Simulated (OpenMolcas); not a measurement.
**A workflow on BH2S (SMILES [BH]S)**

We compute the energy (UHF/STO-3G), then the energy (CASSCF(3,3)/STO-3G), then a single-point energy (CASPT2(3,3)/STO-3G), then the energy (SC-NEVPT2(3,3)/STO-3G), then the energy (MRCI(3,3)/STO-3G) of BH2S. 

The results are computed with OpenMolcas 26.06.

**1. The molecule**

BH2S: 4 atoms, total charge 0, spin state doublet. SMILES: `[BH]S`. The B1–S2 distance was set to 3.443 Å, away from the relaxed value. At this shape a bond of the SMILES string is far longer than usual.

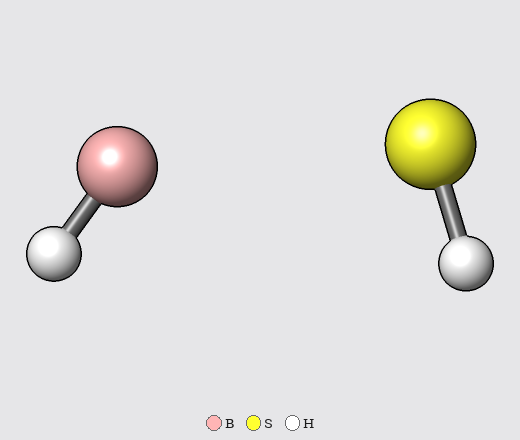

The structure, seen from a chosen angle (boron pink, sulfur yellow, hydrogen white).

**2. The energy at UHF/STO-3G (run 1)**

step1.inp reads:

```
* BH2S Hartree-Fock

&GATEWAY
  BasLib=$CurrDir
  BasisSet
  B.STO-3G....
  B1 0.810319 -1.805822 1.591218 angstrom
  End of Basis
  BasisSet
  S.STO-3G....
  S2 -0.038390 1.109810 -0.031020 angstrom
  End of Basis
  BasisSet
  H.STO-3G....
  H3 0.671719 -2.906452 1.253848 angstrom
  H4 -0.594920 0.686800 -1.191790 angstrom
  End of Basis

&SEWARD

&SCF
  UHF
  Spin=2
  Scramble=0.25
  PrOrbitals=1 1
```

The basis set STO-3G is read from a file made from the Basis Set Exchange's data (not shown).

Command:

```console
export MOLCAS_MEM=1860
pymolcas step1.inp > step1.log
```

Output:

```text
--- Start Module: gateway ---
[...]
--- Stop Module: gateway /rc=_RC_ALL_IS_WELL_ ---
--- Start Module: seward ---
[...]
      Basis functions           16
--- Stop Module: seward /rc=_RC_ALL_IS_WELL_ ---
--- Start Module: scf ---
[...]
       Convergence after  55 Iterations
[...]
::    Total SCF energy                               -418.4746878007
[...]
      Total spin, S                                     0.7450597176
[...]
      Total electronic charge=   23.000000
      Total            charge=   -0.000000
[...]
      Dipole Moment (debye):
      Origin of the operator (angstrom)=    0.1727    0.2970    0.3687
                   X= -2.9918E-01               Y= -7.1001E-01               Z= -6.4698E-01           Total=  1.0061E+00
      Quadrupole Moment (debye*angstrom):
[...]
--- Stop Module: scf /rc=_RC_ALL_IS_WELL_ ---
[...]
```

It took 2.6 s on 1 thread of Arm Neoverse V1, shared host; peak memory 0.37 GiB.

**3. A single-point energy at CASSCF(3,3)/STO-3G (run 2)**

step2.input reads:

```
&GATEWAY
 BasLib=$CurrDir
 BasisSet
 B.STO-3G....
 B1 0.810319 -1.805822 1.591218 angstrom
 End of Basis
 BasisSet
 S.STO-3G....
 S2 -0.038390 1.109810 -0.031020 angstrom
 End of Basis
 BasisSet
 H.STO-3G....
 H3 0.671719 -2.906452 1.253848 angstrom
 H4 -0.594920 0.686800 -1.191790 angstrom
 End of Basis

&SEWARD

&RASSCF
 FileOrb=$CurrDir/step1.UnaOrb
 Spin=2
 Nactel=3 0 0
 Inactive=10
 Ras2=3
 OrbListing=Nothing
```

The basis set STO-3G is read from a file made from the Basis Set Exchange's data (not shown).

Command:

```console
export MOLCAS_MEM=1860
pymolcas step2.input > step2.log
```

Output:

```text
--- Start Module: gateway ---
[...]
--- Stop Module: gateway /rc=_RC_ALL_IS_WELL_ ---
--- Start Module: seward ---
[...]
      Basis functions           16
--- Stop Module: seward /rc=_RC_ALL_IS_WELL_ ---
--- Start Module: rasscf ---
[...]
      Number of active orbitals                  3
[...]
      Spin quantum number                      0.5
[...]
      Active orbitals                            3
[...]
      Number of CSFs                             8
[...]
      Number of root(s) required                 1
[...]
      Convergence after 11 iterations
[...]
      printout of CI-coefficients larger than  0.05 for root  1
      energy=    -418.481948
      conf/sym  111     Coeff  Weight
             1  2u0  -0.97486 0.95034
             8  0u2  -0.21740 0.04726
      Natural orbitals and occupation numbers for root  1
      sym 1:   1.902767   0.999884   0.097349
      ************************************************************************************************************************
      *                                                    Final results                                                     *
[...]
::    RASSCF root number  1 Total energy:   -418.48194829
[...]
      Total electronic charge=   23.000000
      Total            charge=   -0.000000
[...]
      Dipole Moment (debye):
      Origin of the operator (angstrom)=    0.1727    0.2970    0.3687
                   X= -3.3532E-01               Y= -1.0429E+00               Z= -7.3710E-01           Total=  1.3204E+00
      Quadrupole Moment (debye*angstrom):
[...]
--- Stop Module: rasscf /rc=_RC_ALL_IS_WELL_ ---
[...]
```

Wall time 1.8 s (1 thread of Arm Neoverse V1, shared host); peak memory 0.37 GiB.

**4. The energy at CASPT2(3,3)/STO-3G (run 3)**

step3.input reads:

```
&gateway
baslib=$CurrDir
basisset
B.STO-3G....
B1 0.810319 -1.805822 1.591218 angstrom
End of Basis
basisset
S.STO-3G....
S2 -0.038390 1.109810 -0.031020 angstrom
End of Basis
basisset
H.STO-3G....
H3 0.671719 -2.906452 1.253848 angstrom
H4 -0.594920 0.686800 -1.191790 angstrom
End of Basis
&seward
&rasscf
fileorb=$CurrDir/step2.RasOrb
spin=2
nactel=3 0 0
inactive=10
ras2=3
orblisting=Nothing
&caspt2
imaginary=0.1
frozen=6
```

The basis set STO-3G is read from a file made from the Basis Set Exchange's data (not shown).

Command:

```console
export MOLCAS_MEM=1860
pymolcas step3.input > step3.log
```

Output:

```text
--- Start Module: gateway ---
[...]
--- Stop Module: gateway /rc=_RC_ALL_IS_WELL_ ---
[...]
      Basis functions           16
[...]
--- Start Module: rasscf ---
[...]
      Number of active orbitals                  3
[...]
      Spin quantum number                      0.5
[...]
      Active orbitals                            3
[...]
      Number of CSFs                             8
[...]
      Number of root(s) required                 1
[...]
      Convergence after  4 iterations
[...]
      printout of CI-coefficients larger than  0.05 for root  1
      energy=    -418.481948
      conf/sym  111     Coeff  Weight
             1  2u0  -0.97486 0.95035
             8  0u2  -0.21740 0.04726
      Natural orbitals and occupation numbers for root  1
      sym 1:   1.902769   0.999884   0.097347
      ************************************************************************************************************************
      *                                                    Final results                                                     *
[...]
::    RASSCF root number  1 Total energy:   -418.48194829
[...]
      Total electronic charge=   23.000000
      Total            charge=   -0.000000
[...]
      Dipole Moment (debye):
      Origin of the operator (angstrom)=    0.1727    0.2970    0.3687
                   X= -3.3533E-01               Y= -1.0429E+00               Z= -7.3712E-01           Total=  1.3204E+00
      Quadrupole Moment (debye*angstrom):
[...]
--- Stop Module: rasscf /rc=_RC_ALL_IS_WELL_ ---
--- Start Module: caspt2 ---
[...]
 ###    WARNING: User changed nr of frozen orbitals.                         ###
 ###############################################################################
[...]
      E2 (Variational):          -0.0327758409
      Total energy:            -418.5147241272
[...]
      Reference weight:           0.98267
[...]
::    CASPT2 Root  1     Total energy:   -418.51472413
[...]
--- Stop Module: caspt2 /rc=_RC_ALL_IS_WELL_ ---
[...]
```

Wall time 1.8 s (1 thread of Arm Neoverse V1, shared host); peak memory 0.37 GiB.

**5. The energy at SC-NEVPT2(3,3)/STO-3G (run 4)**

step4.input reads:

```
* BH2S NEVPT2
&gateway
baslib=$CurrDir
basisset
B.STO-3G....
B1 0.810319 -1.805822 1.591218 angstrom
End of Basis
basisset
S.STO-3G....
S2 -0.038390 1.109810 -0.031020 angstrom
End of Basis
basisset
H.STO-3G....
H3 0.671719 -2.906452 1.253848 angstrom
H4 -0.594920 0.686800 -1.191790 angstrom
End of Basis
&seward
&rasscf
fileorb=$CurrDir/step2.RasOrb
spin=2
nactel=3 0 0
inactive=10
ras2=3
orblisting=Nothing
&caspt2
sc-nevpt2
frozen=6
```

The basis set STO-3G is read from a file made from the Basis Set Exchange's data (not shown).

Command:

```console
export MOLCAS_MEM=1860
pymolcas step4.input > step4.log
```

Output:

```text
--- Start Module: gateway ---
[...]
--- Stop Module: gateway /rc=_RC_ALL_IS_WELL_ ---
[...]
      Basis functions           16
[...]
--- Start Module: rasscf ---
[...]
      Number of active orbitals                  3
[...]
      Spin quantum number                      0.5
[...]
      Active orbitals                            3
[...]
      Number of CSFs                             8
[...]
      Number of root(s) required                 1
[...]
      Convergence after  4 iterations
[...]
      printout of CI-coefficients larger than  0.05 for root  1
      energy=    -418.481948
      conf/sym  111     Coeff  Weight
             1  2u0  -0.97486 0.95035
             8  0u2  -0.21740 0.04726
      Natural orbitals and occupation numbers for root  1
      sym 1:   1.902769   0.999884   0.097347
      ************************************************************************************************************************
      *                                                    Final results                                                     *
[...]
::    RASSCF root number  1 Total energy:   -418.48194829
[...]
      Total electronic charge=   23.000000
      Total            charge=   -0.000000
[...]
      Dipole Moment (debye):
      Origin of the operator (angstrom)=    0.1727    0.2970    0.3687
                   X= -3.3533E-01               Y= -1.0429E+00               Z= -7.3712E-01           Total=  1.3204E+00
      Quadrupole Moment (debye*angstrom):
[...]
--- Stop Module: rasscf /rc=_RC_ALL_IS_WELL_ ---
--- Start Module: caspt2 ---
[...]
 ###    WARNING: User changed nr of frozen orbitals.                         ###
 ###############################################################################
[...]
      E2 (Variational):          -0.0309655714
[...]
      E2 (Variational):          -0.0309587797
      Total energy:            -418.5129070660
[...]
      Reference weight:           0.98484
[...]
::    SC-NEVPT2 Root  1     Total energy:   -418.51290707
[...]
--- Stop Module: caspt2 /rc=_RC_ALL_IS_WELL_ ---
[...]
```

Run time: 1.8 s. Hardware: 1 thread of Arm Neoverse V1, shared host; peak memory 0.37 GiB.

**6. A single-point energy at MRCI(3,3)/STO-3G (run 5)**

step5.inp reads:

```
&gateway
  baslib=$CurrDir
  basisset
  B.STO-3G....
  B1 0.810319 -1.805822 1.591218 angstrom
  End of Basis
  basisset
  S.STO-3G....
  S2 -0.038390 1.109810 -0.031020 angstrom
  End of Basis
  basisset
  H.STO-3G....
  H3 0.671719 -2.906452 1.253848 angstrom
  H4 -0.594920 0.686800 -1.191790 angstrom
  End of Basis

&seward

&rasscf
  fileorb=$CurrDir/step2.RasOrb
  spin=2
  nactel=3 0 0
  inactive=10
  ras2=3
  orblisting=Nothing

&motra
  lumorb
  frozen=6

&guga
  electrons=11
  spin=2
  inactive=4
  active=3
  ciall=1

&mrci
  sdci
```

The basis set STO-3G is read from a file made from the Basis Set Exchange's data (not shown).

Command:

```console
export MOLCAS_MEM=1860
pymolcas step5.inp > step5.log
```

Output:

```text
--- Start Module: gateway ---
[...]
--- Stop Module: gateway /rc=_RC_ALL_IS_WELL_ ---
[...]
      Basis functions           16
[...]
      Number of active orbitals                  3
[...]
      Spin quantum number                      0.5
[...]
      Active orbitals                            3
[...]
      Number of CSFs                             8
[...]
      Number of root(s) required                 1
[...]
      Convergence after  4 iterations
[...]
      printout of CI-coefficients larger than  0.05 for root  1
      energy=    -418.481948
      conf/sym  111     Coeff  Weight
             1  2u0  -0.97486 0.95035
             8  0u2  -0.21740 0.04726
      Natural orbitals and occupation numbers for root  1
      sym 1:   1.902769   0.999884   0.097347
      ************************************************************************************************************************
      *                                                    Final results                                                     *
[...]
::    RASSCF root number  1 Total energy:   -418.48194829
[...]
      Dipole Moment (debye):
      Origin of the operator (angstrom)=    0.1727    0.2970    0.3687
                   X= -3.3533E-01               Y= -1.0429E+00               Z= -7.3712E-01           Total=  1.3204E+00
      Quadrupole Moment (debye*angstrom):
[...]
      *** WARNING: Default frozen orbitals is overwritten by user input.
      *** Default values:   6
[...]
--- Start Module: guga ---
[...]
--- Stop Module: guga /rc=_RC_ALL_IS_WELL_ ---
--- Start Module: mrci ---
[...]
       (But an ACPF correction will be computed)
       USE THE DEFAULT ACPF G-VALUE GFAC=  0.18181818181818182
[...]
                      CI ENERGY:  -418.53629083
[...]
                ACPF CORRECTION:    -0.00268988
[...]
      Total electronic charge=   23.000000
      Total            charge=    0.000000
[...]
     ACPF CORRECTION:     -0.00268988
[...]
  CI State   1     Total energy:   -418.53629083     QDav:     -0.00332420     QACPF:     -0.00268988
[...]
--- Stop Module: mrci /rc=_RC_ALL_IS_WELL_ ---
[...]
```

It took 2 s on 1 thread of Arm Neoverse V1, shared host; peak memory 0.37 GiB.

**7. Results**

```
                                                    quantity          value
                             run 1, UHF/STO-3G: total energy  -418.47469 Eh
                            run 1, UHF/STO-3G: dipole moment         1.01 D
       run 1, UHF/STO-3G: HOMO energy (highest over α and β)       -6.51 eV
        run 1, UHF/STO-3G: LUMO energy (lowest over α and β)        6.09 eV
                                     run 1, UHF/STO-3G: ⟨S²⟩          1.300
                     run 2, CASSCF(3,3)/STO-3G: total energy  -418.48195 Eh
   run 2, CASSCF(3,3)/STO-3G: dipole moment (CASSCF density)         1.32 D
                     run 3, CASPT2(3,3)/STO-3G: total energy  -418.51472 Eh
   run 3, CASPT2(3,3)/STO-3G: dipole moment (CASSCF density)         1.32 D
                  run 4, SC-NEVPT2(3,3)/STO-3G: total energy  -418.51291 Eh
run 4, SC-NEVPT2(3,3)/STO-3G: dipole moment (CASSCF density)         1.32 D
                       run 5, MRCI(3,3)/STO-3G: total energy  -418.53629 Eh
     run 5, MRCI(3,3)/STO-3G: dipole moment (CASSCF density)         1.32 D
```

**Reading.** ⟨S²⟩ (run 1, UHF/STO-3G) is 1.30 where a pure doublet has 0.75: the reference is spin-contaminated. Mulliken charges (run 1, UHF/STO-3G) run from -0.12 on H3 to +0.12 on B1; they depend strongly on the basis. Mulliken charges (run 3, CASPT2(3,3)/STO-3G) of the CASSCF density run from -0.13 on H3 to +0.13 on B1. Mulliken charges (run 5, MRCI(3,3)/STO-3G) of the CASSCF density run from -0.13 on H3 to +0.13 on B1; they depend strongly on the basis.
